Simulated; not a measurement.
# 1T-HfO2 monolayer in a perpendicular field

Aim: how the 1T-HfO2 monolayer screens a field along its normal, and what the field does to its bands. A positive field points along +c.

Calculated with an electronic-structure code; plane-wave DFT, PBE-D3(BJ), built-in PAW, in the first sound run; inputs show where later runs differ.

## Step 1: Set-up

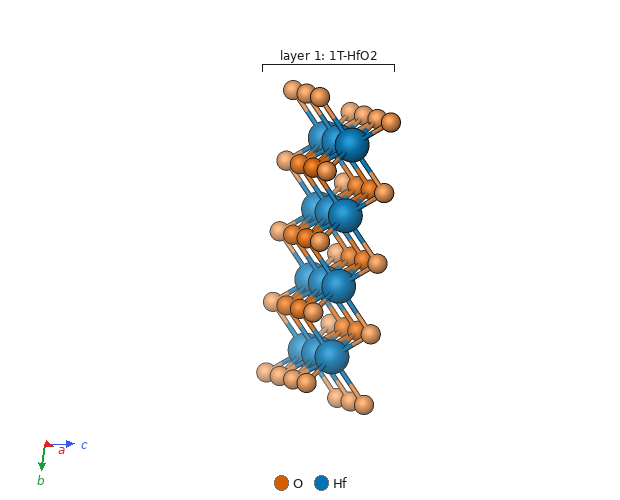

Start, viewed from the side, with the c axis across the page; oxygen orange, hafnium blue. 2×3×1 cells are drawn. Some periodic images of atoms are drawn too.

The cell holds 3 atoms: 2 O and 1 Hf. Cell: a = 3.240 Å, b = 3.240 Å, c = 20.519 Å, α = 90.0°, β = 90.0°, γ = 120.0°. Vacuum lies along c.

## Step 2: Relaxation

The starting cell is a guess, so the in-plane lattice and the atoms are relaxed first, with the slab cut off from its images along the normal. The program lengthens the vector along the normal by itself, so c and the volume that it reports differ from the typed ones.

The input, input.yaml:

```yaml
crystal:
  lattice:
    - [3.24, 0.0, 0.0]
    - [-1.62, 2.8059223083, 0.0]
    - [0.0, 0.0, 20.5185908759]
  atoms:
    - { symbol: O, position: [0.6666666667, 0.3333333333, 0.4386266121] }
    - { symbol: Hf, position: [0.0, 0.0, 0.5] }
    - { symbol: O, position: [0.3333333333, 0.6666666667, 0.5613733879] }
  periodic: [true, true, false]
kpoints:
  mp_grid: { grid: [12, 12, 1] }
hamiltonian:
  xc: pbe
  dispersion: d3bj
scf:
  occupations: { method: fermi_dirac, width: 0.05 }
  convergence: { dr2_threshold: 1.0e-09 }
relax:
  f_tol: 0.004
  max_steps: 90
  cell: {}
output:
  write_potential: true
  write_density: true
  volumetric_format: npy
```

Command:

```sh
$ dft run input.yaml --threads 2 --pin off --max-ram 3072MiB --backend cpu --events-out ev --progress --plain --runs-dir out
```

Numbers of over 12 decimals in the logs are rounded to 6 here.

Log:

```text
Warning: crystal.periodic: the lattice vector that does not repeat stood 0.000° off the slab's normal, 20.519 Å along it as the deck builds it. The run solves the slab on a vector along the normal, 28.837 Å long, with every atom where it was (on the deck's vector they left 18.00 Å outside them, and the widest stretch free of ions among them is 1.26 Å). A fractional position that the run reports is one of the run's ce [...]
Warning: relax.cell: scf.convergence.dr2_threshold = 1e-9 eV is looser than the 1.91430159925e-10 eV advised for a relaxation that steers and ends on the stress (1e-10 eV for each atom of the cell: 3, times the square of relax.cell.stress_2d_tol = 0.05 N/m over 12.5 Å (the atoms' height at the walk's start and 5 Å past either face), 3.994e-2 GPa, over a crystal's default 0.05). What an SCF threshold leaves in a stress goes as its square root, and in the free energy as the threshold itself, and one threshold admits the most on a small cell: [figures from the program's tests cut] Set scf.convergence.dr2_threshold to 1.91430159925e-10 eV or tighter. [rest of the remark cut]
crystal.periodic: the lattice vector that does not repeat stood 0.000° off the slab's normal, 20.519 Å along it as the deck builds it. The run solves the slab on a vector along the normal, 28.837 Å long, with every atom where it was (on the deck's vector they left 18.00 Å outside them, and the widest stretch free of ions among them is 1.26 Å). A fractional position that the run reports is one of the run's cell, which [...]
Engine: dft, x86_64-unknown-linux-gnu
Pseudopotentials: kind: paw
Pseudopotential: O, paw, valence charge 6, recommended cutoff 420 eV (normal), O.paw
Pseudopotential: Hf, paw, valence charge 26, recommended cutoff 420 eV (normal), Hf.paw
Functional definition: PBE
  parameter kappa = 0.804
  parameter beta = 0.066725
  exchange = pbe_x(kappa = kappa, mu = beta*pi^2/3)
  correlation = pbe_c(beta = beta)
Crystal: 3 atoms, lattice volume = 262.164 Å³
Basis set: ecut = 420 eV, 5221 PW (Γ), exchange–correlation on 48×48×400 points (8 copies of the dense FFT grid, shifted against one another)
Bands: 23, of which v1, the nominal top of the filled ones, is band 19 counted from 1 (18 counted from 0)
Symmetry: 12 space group operations
Space group: P-3m1 (ITA 164), of the structure as read, at distance tolerance 6.4e-5 Å
k-points: 19 of 144
Non-local potential: O, projectors of the file, l = 0: 2, l = 1: 2, l = 2: 1
Non-local potential: Hf, projectors of the file, l = 0: 3, l = 1: 2, l = 2: 2, l = 3: 3
PAW form: soft (Blöchl's): semilocal exchange-correlation on the pseudo side does not see the compensation charge
PAW one-centre angular grid: O, 110 points (default); XC on 64 Gauss nodes
PAW one-centre angular grid: Hf, 590 points (default); XC on 64 Gauss nodes
Initial density: superposition of atomic densities (neutral atoms: chi_scale 0, normalization atom), corrected by the library's trained network
Initial wavefunctions: pseudopotential atomic-orbital guess
Functional: x = pbe(κ = 0.804, μ = 0.219515), c = pbe(β = 0.066725)
SCF iter   1: F=—  HF=-16860.073098 eV  |F-HF|=—  |Δ(HF+E_count)|=         —  Δρ=1.96e-3  dr2=1.34e-2  ethr=1.77e-3  ⟨swp⟩=12.1  Hψ=3179  notcnv=0
preconditioner: auto → Resta (q_TF=auto, 1.977 Å⁻¹)  ε∞=1.7  [insulator: Δε(μ)=3.186 eV  Ē_g=17.059 eV  σ=0.050 eV  W_gap=1.00  n_scr=18 (ndim 8)  ℏωp=13.8 eV  f_vac=0.817  D(μ)=0.00/eV (n_scr^D=0)  ε∞_Penn≈1.7  vacuum switching on, ρ_ref=2.1e-2 e/Å³]
SCF iter   2: F=—  HF=-16860.073376 eV  |F-HF|=—  |Δ(HF+E_count)|=   2.78e-4  Δρ=1.81e-3  dr2=8.30e-3  ethr=3.52e-5  ⟨swp⟩=3.6  Hψ=1258  notcnv=0
SCF iter   3: F=—  HF=-16860.071908 eV  |F-HF|=—  |Δ(HF+E_count)|=   1.47e-3  Δρ=4.68e-4  dr2=5.20e-4  ethr=2.18e-5  ⟨swp⟩=2.9  Hψ=809  notcnv=0
SCF iter   4: F=—  HF=-16860.072446 eV  |F-HF|=—  |Δ(HF+E_count)|=   5.37e-4  Δρ=9.03e-5  dr2=1.61e-5  ethr=1.37e-6  ⟨swp⟩=3.8  Hψ=1105  notcnv=0
SCF iter   5: F=—  HF=-16860.072546 eV  |F-HF|=—  |Δ(HF+E_count)|=   1.00e-4  Δρ=2.91e-5  dr2=1.37e-6  ethr=4.24e-8  ⟨swp⟩=3.4  Hψ=1015  notcnv=0
SCF iter   6: F=—  HF=-16860.072404 eV  |F-HF|=—  |Δ(HF+E_count)|=   1.42e-4  Δρ=6.92e-6  dr2=7.26e-8  ethr=3.61e-9  ⟨swp⟩=3.3  Hψ=1028  notcnv=0
SCF iter   7: F=—  HF=-16860.072405 eV  |F-HF|=—  |Δ(HF+E_count)|=   1.69e-7  Δρ=1.70e-6  dr2=3.73e-9  ethr=1.91e-10  ⟨swp⟩=3.5  Hψ=1099  notcnv=0
SCF iter   8: F=-16860.072405 eV  HF=-16860.072405 eV  |F-HF|=3.36e-9  |Δ(HF+E_count)|=   5.39e-8  Δρ=4.82e-7  dr2=2.97e-10  ethr=2.63e-12  ⟨swp⟩=12.8  Hψ=3905  notcnv=0
SCF 1 converged in 8 iterations: F = -16860.072405 eV  dr2 = 2.97e-10
  greatest PAW one-centre occupation: 0.999 electrons in one spin orbital (limit 2), on the Hf atom at site 1 (counted from 0), in its partial waves of l = 0
relax step   1: F+E_penalty+E_count = -16860.07240468 eV  Δ(F+E_penalty+E_count) = +0.000e0 eV  max|allowed force component| = 4.062e0 eV/Å  Δτ_max = 0.0000 Å  P = -7.568 N/m  Ω = 262.164 Å³  fix = [c, alpha, beta]  reactions: c -0.000 N/m  (8 SCF iters, accepted)
Crystal: 3 atoms, lattice volume = 261.180 Å³
Basis set: ecut = 420 eV, 5185 PW (Γ), exchange–correlation on 48×48×400 points (8 copies of the dense FFT grid, shifted against one another)
Initial density: handed on by an earlier stage of this run
Initial wavefunctions: those handed on with the density
iter 1 solved again at ethr=1.30e-3 eV; its pass at ethr=3.10e-3 eV (dr2=4.93e-1 eV) is discarded
SCF iter   1: F=—  HF=-16861.385709 eV  |F-HF|=—  |Δ(HF+E_count)|=         —  Δρ=1.31e-2  dr2=5.01e-1  ethr=1.30e-3  ⟨swp⟩=2.0  Hψ=3552  notcnv=0
preconditioner: auto → Resta (q_TF=auto, 1.979 Å⁻¹)  ε∞=1.6  [insulator: Δε(μ)=4.463 eV  Ē_g=17.696 eV  σ=0.050 eV  W_gap=1.00  n_scr=18 (ndim 8)  ℏωp=13.8 eV  f_vac=0.826  D(μ)=0.00/eV (n_scr^D=0)  ε∞_Penn≈1.6  vacuum switching on, ρ_ref=2.3e-2 e/Å³]
SCF iter   2: F=—  HF=-16861.199297 eV  |F-HF|=—  |Δ(HF+E_count)|=   1.86e-1  Δρ=3.76e-3  dr2=5.16e-2  ethr=1.30e-3  ⟨swp⟩=4.1  Hψ=999  notcnv=0
SCF iter   3: F=—  HF=-16861.191819 eV  |F-HF|=—  |Δ(HF+E_count)|=   7.48e-3  Δρ=2.72e-3  dr2=1.75e-2  ethr=1.36e-4  ⟨swp⟩=3.9  Hψ=1080  notcnv=0
SCF iter   4: F=—  HF=-16861.187630 eV  |F-HF|=—  |Δ(HF+E_count)|=   4.19e-3  Δρ=8.46e-4  dr2=6.19e-4  ethr=4.61e-5  ⟨swp⟩=3.0  Hψ=925  notcnv=0
SCF iter   5: F=—  HF=-16861.187740 eV  |F-HF|=—  |Δ(HF+E_count)|=   1.10e-4  Δρ=2.33e-4  dr2=6.31e-5  ethr=1.63e-6  ⟨swp⟩=3.5  Hψ=1066  notcnv=0
SCF iter   6: F=—  HF=-16861.187787 eV  |F-HF|=—  |Δ(HF+E_count)|=   4.77e-5  Δρ=3.15e-5  dr2=1.41e-6  ethr=1.66e-7  ⟨swp⟩=3.3  Hψ=894  notcnv=0
[...]
SCF iter   2: F=—  HF=-16861.307899 eV  |F-HF|=—  |Δ(HF+E_count)|=   7.17e-2  Δρ=1.88e-3  dr2=1.42e-2  ethr=4.69e-4  ⟨swp⟩=4.3  Hψ=1035  notcnv=0
SCF iter   3: F=—  HF=-16861.304666 eV  |F-HF|=—  |Δ(HF+E_count)|=   3.23e-3  Δρ=1.18e-3  dr2=3.19e-3  ethr=3.73e-5  ⟨swp⟩=3.5  Hψ=1056  notcnv=0
SCF iter   4: F=—  HF=-16861.303940 eV  |F-HF|=—  |Δ(HF+E_count)|=   7.25e-4  Δρ=3.90e-4  dr2=1.38e-4  ethr=8.40e-6  ⟨swp⟩=3.1  Hψ=843  notcnv=0
SCF iter   5: F=—  HF=-16861.303951 eV  |F-HF|=—  |Δ(HF+E_count)|=   1.02e-5  Δρ=1.26e-4  dr2=1.94e-5  ethr=3.64e-7  ⟨swp⟩=3.6  Hψ=1023  notcnv=0
SCF iter   6: F=—  HF=-16861.303978 eV  |F-HF|=—  |Δ(HF+E_count)|=   2.72e-5  Δρ=2.56e-5  dr2=1.17e-6  ethr=5.10e-8  ⟨swp⟩=3.2  Hψ=1036  notcnv=0
SCF iter   7: F=—  HF=-16861.303841 eV  |F-HF|=—  |Δ(HF+E_count)|=   1.37e-4  Δρ=5.44e-6  dr2=5.54e-8  ethr=3.09e-9  ⟨swp⟩=3.5  Hψ=1078  notcnv=0
SCF iter   8: F=—  HF=-16861.303841 eV  |F-HF|=—  |Δ(HF+E_count)|=   1.08e-8  Δρ=1.69e-6  dr2=6.98e-9  ethr=1.46e-10  ⟨swp⟩=3.7  Hψ=1087  notcnv=0
SCF iter   9: F=-16861.303841 eV  HF=-16861.303841 eV  |F-HF|=5.46e-10  |Δ(HF+E_count)|=  9.46e-10  Δρ=5.56e-7  dr2=6.23e-10  ethr=2.63e-12  ⟨swp⟩=13.1  Hψ=3914  notcnv=0
SCF 3 converged in 9 iterations: F = -16861.303841 eV  dr2 = 6.23e-10
relax step   3: F+E_penalty+E_count = -16861.30384134 eV  Δ(F+E_penalty+E_count) = -1.162e-1 eV  max|allowed force component| = 4.046e-1 eV/Å  Δτ_max = 0.1050 Å  P = +2.349 N/m  Ω = 259.521 Å³  energy of the carried Pulay correction = +1.759e-3 eV  fix = [c, alpha, beta]  reactions: c +0.000 N/m  (9 SCF iters, accepted)
[...]
relax step   4: F+E_penalty+E_count = -16861.31472132 eV  Δ(F+E_penalty+E_count) = -1.088e-2 eV  max|allowed force component| = 3.268e-2 eV/Å  Δτ_max = 0.0150 Å  P = -0.197 N/m  Ω = 262.832 Å³  energy of the carried Pulay correction = -4.417e-4 eV  fix = [c, alpha, beta]  reactions: c -0.000 N/m  (8 SCF iters, accepted)
[...]
relax step   5: F+E_penalty+E_count = -16861.31499315 eV  Δ(F+E_penalty+E_count) = -2.718e-4 eV  max|allowed force component| = 1.057e-3 eV/Å  Δτ_max = 0.0011 Å  P = -0.007 N/m  Ω = 262.565 Å³  energy of the carried Pulay correction = -2.652e-4 eV  fix = [c, alpha, beta]  reactions: c -0.000 N/m  (6 SCF iters, accepted)
Initial wavefunctions: pseudopotential atomic-orbital guess (no wavefunctions were taken with the density)
iter 1 solved again at ethr=6.55e-8 eV; its pass at ethr=3.10e-3 eV (dr2=2.49e-5 eV) is discarded
SCF iter   1: F=—  HF=-16861.315415 eV  |F-HF|=—  |Δ(HF+E_count)|=         —  Δρ=7.52e-6  dr2=2.01e-8  ethr=6.55e-8  ⟨swp⟩=6.7  Hψ=5339  notcnv=0
preconditioner: auto → Resta (q_TF=auto, 1.977 Å⁻¹)  ε∞=1.6  [insulator: Δε(μ)=4.837 eV  Ē_g=17.688 eV  σ=0.050 eV  W_gap=1.00  n_scr=18 (ndim 8)  ℏωp=13.7 eV  f_vac=0.831  D(μ)=0.00/eV (n_scr^D=0)  ε∞_Penn≈1.6  vacuum switching on, ρ_ref=2.3e-2 e/Å³]
SCF iter   2: F=—  HF=-16861.315302 eV  |F-HF|=—  |Δ(HF+E_count)|=   1.12e-4  Δρ=3.91e-6  dr2=1.53e-8  ethr=5.30e-11  ⟨swp⟩=4.9  Hψ=1520  notcnv=0
SCF iter   3: F=—  HF=-16861.315307 eV  |F-HF|=—  |Δ(HF+E_count)|=   4.32e-6  Δρ=2.25e-6  dr2=1.85e-9  ethr=4.01e-11  ⟨swp⟩=3.1  Hψ=870  notcnv=0
iter 4 met the thresholds in force, and the SCF goes on: an eigenvalue changes by 1.16 meV, over its tolerance of 1.14 meV (output.eigenvalues, Limitations)
SCF iter   4: F=-16861.315311 eV  HF=-16861.315309 eV  |F-HF|=1.34e-6  |Δ(HF+E_count)|=   2.73e-6  Δρ=9.39e-7  dr2=3.18e-10  ethr=2.63e-12  ⟨swp⟩=19.9  Hψ=4371  notcnv=0
iter 5 met the thresholds in force, and the SCF goes on: an eigenvalue changes by 1.39 meV, over its tolerance of 1.06 meV (output.eigenvalues, Limitations)
SCF iter   5: F=-16861.315311 eV  HF=-16861.315311 eV  |F-HF|=2.24e-7  |Δ(HF+E_count)|=   1.11e-6  Δρ=2.75e-7  dr2=7.50e-11  ethr=1.00e-12  ⟨swp⟩=10.0  Hψ=3422  notcnv=0
Mixer restart at iter 5: flushing history
SCF iter   6: F=-16861.315311 eV  HF=-16861.315311 eV  |F-HF|=2.33e-10  |Δ(HF+E_count)|=   2.24e-7  Δρ=3.02e-7  dr2=2.76e-10  ethr=1.00e-12  ⟨swp⟩=9.9  Hψ=3564  notcnv=0
SCF 6 converged in 6 iterations: F = -16861.315311 eV  dr2 = 2.76e-10
relax step   6: F+E_penalty+E_count = -16861.31531079 eV  Δ(F+E_penalty+E_count) = -3.176e-4 eV  max|allowed force component| = 1.032e-3 eV/Å  Δτ_max = 0.0000 Å  P = +0.008 N/m  Ω = 262.565 Å³  fix = [c, alpha, beta]  reactions: c +0.000 N/m  stress off target by 8.01e-3 N/m on what of the cell is left free  SCF on the basis re-selected at this cell (its energy is not comparable with the rows above)  (6 SCF iters)
basis re-selected at this cell: Δ(F+E_penalty+E_count) = -3.176e-4 eV, ΔP = +0.015 N/m vs the last step (what re-selecting the basis moved, of the pressure what is left beyond the Pulay correction that the steps carried, after the strain that the cell walked since its last selection, with what the two solves' SCF thresholds leave and, on support functions, any second-order correction that the steps lacked; it is no m [...]
WARN: The output density's exchange-correlation potential varies sharply where the density is thin. Do not read a vacuum level from v_tot or v_xc, or from such a field of the output density. On a cell that repeats whose density bears no net charge and no dipole along the vacuum's axis use v_es (v_loc + v_h of the components); under efield.dipole_correction with no amplitude use v_es + v_field, which holds any externa [...]
SCF converged after 6 iterations
an eigenvalue changed by more than its tolerance at an iteration that met the thresholds in force, so the SCF went on 2 times, its first undamped step at iteration 5: the last check found none over its tolerance
Free energy (F): -16861.315311 eV
Harris-Foulkes:  -16861.315311 eV  (|F-HF|=2.33e-10)
Internal energy: -16861.315311 eV  (E = F + TS)
E sigma→0 (E₀):  -16861.315311 eV
Fermi energy:    -5.424649 eV
--- Per-component energies (eV) ---
  E_band       = -817.359701
  E_kinetic    = 770.135331
  E_local      = -97469.999741  (includes V_loc(G=0)·N_el)
  E_nonlocal   = -1147.054509
  E_hartree    = 48064.942166
  E_xc         = -447.071609
  E_vxc        = -453.719366  (∫ρ·V_xc dr)
  E_paw        = -7243.289012  (= ΣΔE_a)
  E_vpaw       = 1353.390915  (= ΣTr[D̂ρ^β])
  E_aug_tail   = 0.004923  (compensation charges beyond the density's cutoff)
  E_ewald      = 40611.337960
  E_disp       = -0.320820  (pairwise vdW)
  E_smearing   = -0.000000  (= −TS)
  E_closure    = -0.000000  (closes the sum)
  Σ components = -16861.315311   (vs F -16861.315311, Δ=0.00e0)
--- Forces (eV/Å), atoms counted from 1 ---
  atom   1  O      0.00000000     0.00000000     0.00103155
  atom   2  Hf     0.00000000     0.00000000     0.00000000
  atom   3  O      0.00000000    -0.00000000    -0.00103155
  max |Σ_I F_I| component: 2.17e-19 eV/Å
--- 2D stress c σ (N/m, compression-positive) ---
        0.008010      -0.000000       0.000000
       -0.000000       0.008010      -0.000000
        0.000000      -0.000000       0.000000
  P = ½ c Tr σ = 0.0080 N/m
--- Band table (eV; the first three rows and the last of 19) ---
  k-point 0: bands = [... 15 lower, -11.0951, -8.4555, -8.0729, -8.0729, -2.7111, -2.7111, -2.3373, -0.5447]
  k-point 1: bands = [... 15 lower, -11.0130, -8.4273, -8.2967, -8.1753, -2.7218, -2.5455, -2.1232, -0.4765]
  k-point 2: bands = [... 15 lower, -10.8050, -9.0364, -8.4178, -8.1072, -2.7841, -2.1235, -1.6912, -0.3271]
  k-point 18: bands = [... 15 lower, -10.7142, -8.9599, -8.9599, -8.5221, -2.7746, -1.4492, -1.4492, 2.1781]
--- Relaxed structure (5 steps of the walk, 5 accepted, 1 SCFs on fresh bases) ---
  F+E_penalty+E_count = -16861.31531079 eV   max|allowed force component| = 1.032e-3 eV/Å   (the final SCF, on the basis selected at the relaxed cell)
  cell:  # Å, volume = 262.5651 Å³
    - [3.242476, 0, 0]
    - [-1.621238, 2.808067, 0]
    - [0, 0, 28.837182]
  atoms:
    - { symbol: O, position: [0.666667, 0.333333, 0.322012] }
    - { symbol: Hf, position: [0, 0, 0.355766] }
    - { symbol: O, position: [0.333333, 0.666667, 0.389520] }
```

Wall time 40 s (2 threads of AMD EPYC 7R43, shared host); peak memory 0.59 GiB; 74 s of CPU time.

Relaxation path:

```
step  energy less that of the first step (eV)  largest force component (eV/Å)  volume (Å³)
   1                                   0.0000                          4.0618       262.16
   2                                  -1.1152                          1.4389       261.18
   3                                  -1.2314                          0.4046       259.52
   4                                  -1.2423                          0.0327       262.83
   5                                  -1.2426                          0.0011       262.57
  6*                                  -1.2429                          0.0010       262.57
```

Relaxation steps marked * repeat the geometry before them on a plane-wave basis chosen anew for their cell, so energy and pressure can jump there.

Forces are held to the 12 operations that the run works with; a distortion that breaks them can't arise in this run.

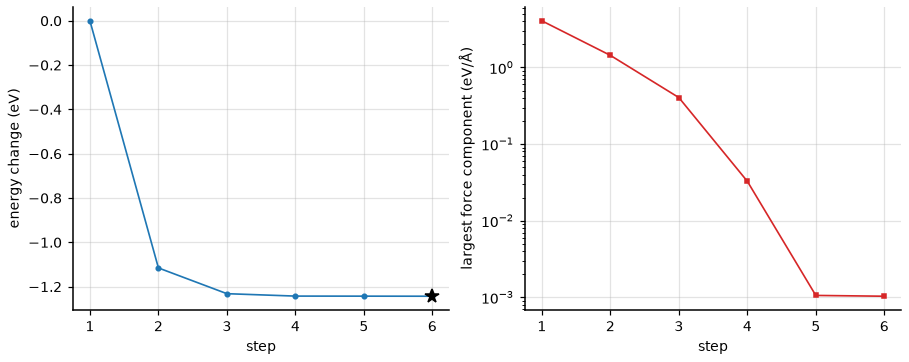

Energy and largest force along the relaxation. Stars mark steps on a basis chosen anew.

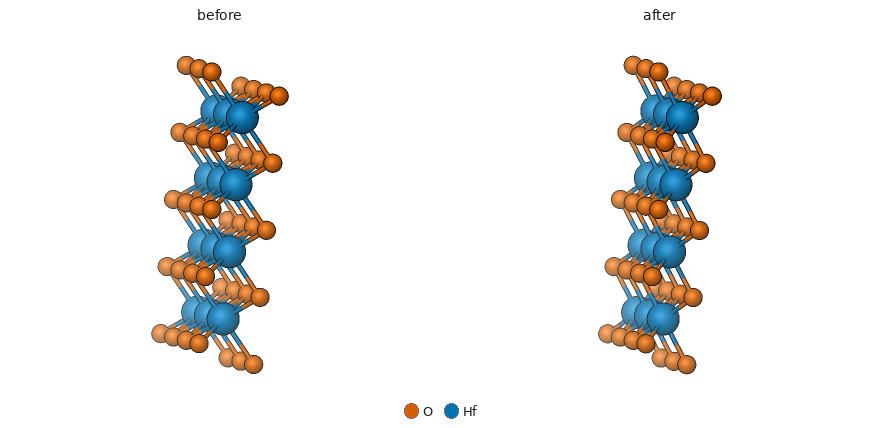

Before and after, at one scale.

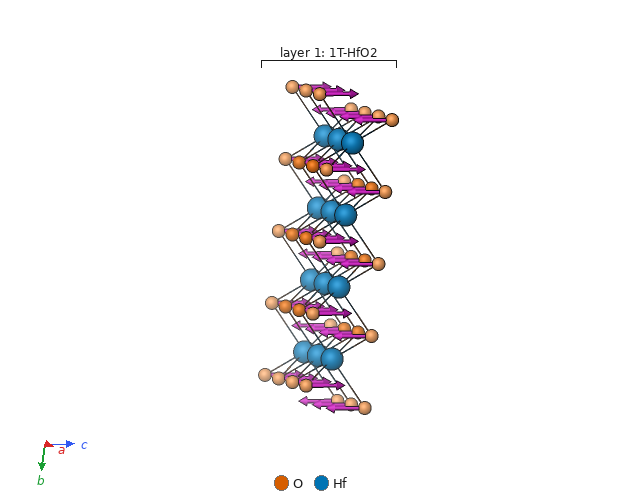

Displacements in the relaxation, exaggerated, measured against the changing cell; the longest in the cell stands for 0.29 Å. 2×3×1 cells are drawn. Some periodic images of atoms are drawn too.

```
cell as run  before  after  change
      a (Å)   3.240  3.242  +0.1 %
      b (Å)   3.240  3.242  +0.1 %
```

The atoms that moved most (Å, along periodic axes as changes of fractional coordinates times the final cell, across vacuum about the mean position):

```
atom     dx     dy      dz  length
  O1  0.000  0.000   0.286   0.286
  O3  0.000  0.000  -0.286   0.286
```

Final coordinates:

```xyz
3
Lattice="3.2425 0.0000 0.0000 -1.6212 2.8081 0.0000 0.0000 0.0000 28.8372" Properties=species:S:1:pos:R:3
O     1.6212    0.9360    9.2859
Hf    0.0000    0.0000   10.2593
O     0.0000    1.8720   11.2327
```

Numbers from this step:

```
gap on the k-mesh : 4.837 eV
```

The lattice constant a goes from 3.240 to 3.242 Å.

(Part 1 of 3 ends here.)

[Logs are printed without paths, hosts, clocks, repeated set-up lines and the standing remarks that a program may print on its own settings, such as how far it seeks lower states.]

[Hosts, paths, dates, database ids (printed as entryN), source tags and the programs' standing remarks are cut or masked in the printed files.]

[Maps of the electrostatic potential energy from the program leave out the sawtooth potential of an applied field or a dipole correction, so their vacuum need not be flat; planar profiles and work functions include it.]
